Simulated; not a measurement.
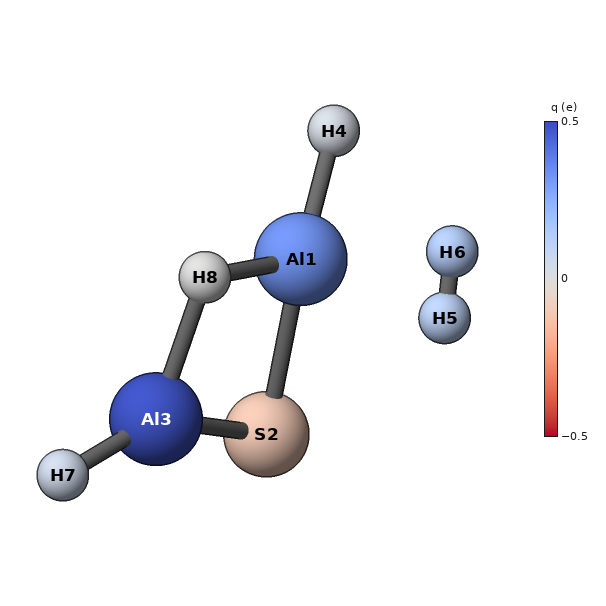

Atoms are coloured by their Mulliken charges. The species has charge +1 and is a spin singlet. The geometry was computed by an optimisation with PBE0-D4/def2-TZVP. No frequency run is at hand to confirm it as a minimum. Method: RKS PBE0-D4/def2-TZVP.

Q: Which atom carries the highest charge (most positive or least negative)?

A: Al3 (0.47 e).

Q: And the lowest?

A: S2 (−0.10 e).

List the Mulliken charges.

```csv
atom,value (e)
Al1,0.32
S2,−0.10
Al3,0.47
H4,0.02
H5,0.11
H6,0.13
H7,0.05
H8,0.00
```

Mulliken values depend strongly on the basis set and can even reverse the polarity of a bond.

The PBE0-D4/def2-TZVP run behind this (8 atoms in its input) needed 12 s of wall time on 2 threads of Intel Xeon 6975P-C. The host was shared with other jobs. The program was a development build.
